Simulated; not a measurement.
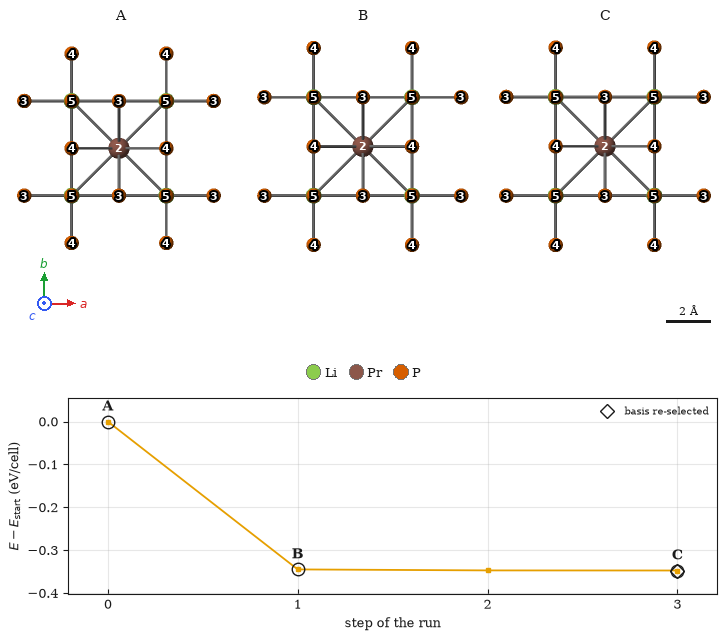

Frames of a relaxation of crystalline LiPrP$_{3}$ (a generated structure, set up in Pm-3m) (coarse preliminary run), marked on the history of the run. A ball-and-stick model of the cell of the calculation, seen along the c axis.

These are results of DFT PBE, scalar-relativistic, plane waves, PAW; 4f electrons in the core of a trivalent norm-conserving potential, not measurements.

The input:
```yaml
crystal:
  lattice:
    - [4.34210023, 0.0, 0.0]
    - [0.0, 4.34210023, 0.0]
    - [0.0, 0.0, 4.34210023]
  atoms:
    - { symbol: Li, position: [0.0, 0.0, 0.0] }
    - { symbol: Pr, position: [0.5, 0.5, 0.5] }
    - { symbol: P, position: [0.5, 0.0, 0.0] }
    - { symbol: P, position: [0.0, 0.5, 0.0] }
    - { symbol: P, position: [0.0, 0.0, 0.5] }
basis:
  ecutwfc: 660
kpoints:
  mp_grid: { grid: [4, 4, 4] }
hamiltonian:
  xc: pbe
  pseudopotentials:
    kind: paw
    paw: { Pr: "pseudopotentials/pbe/nc/lanthanide_3plus/Pr.nc.paw" }
scf:
  occupations: { method: gaussian, width: 0.1 }
  lower_state_search: "off"
output:
  forces: true
  stress: true
  eigenvalues: true
relax:
  adjacent_minimum: "off"
  f_tol: 0.04
  max_steps: 70
  cell: { stress_tol: 0.4 }
```

Command:
```bash
dft run input.yaml --threads 1 --pin off --max-ram 2560MiB --backend cpu --events-out ev --progress --plain --runs-dir out
```

What happens along the run?

Answer. The energy falls by 0.347 eV per cell of the calculation in 2 accepted moves (3 points after the start). All forces vanish by symmetry, so only the cell relaxes. The pressure goes from 11.15 to 0.13 GPa. At 1 point the geometry stayed and the basis and grid were re-selected for the new cell (energy shift of 0.2 meV per cell of the calculation at most each time). No atom moves by more than 0.005 Å relative to the cell. The drawn cell changes as follows: a = b = c 4.342 → 4.527 Å (+4.3 %); the volume changes by +13.3 %. Near-neighbour distances that change, for instance: Pr2–P3 3.070 → 3.201 Å, Li1–P3 2.171 → 2.263 Å. The space group stays Pm-3m (No. 221). Cost: 25 s on 1 thread of Intel(R) Xeon(R) Processor @ 2.50GHz (Skylake/Cascade Lake), on a shared host, peak memory 0.39 GiB. From step 0 to 1: volume +12.3 %, energy −0.345 eV per cell of the calculation. From step 1 to 3: volume +0.9 %, energy −2.5 meV per cell of the calculation.
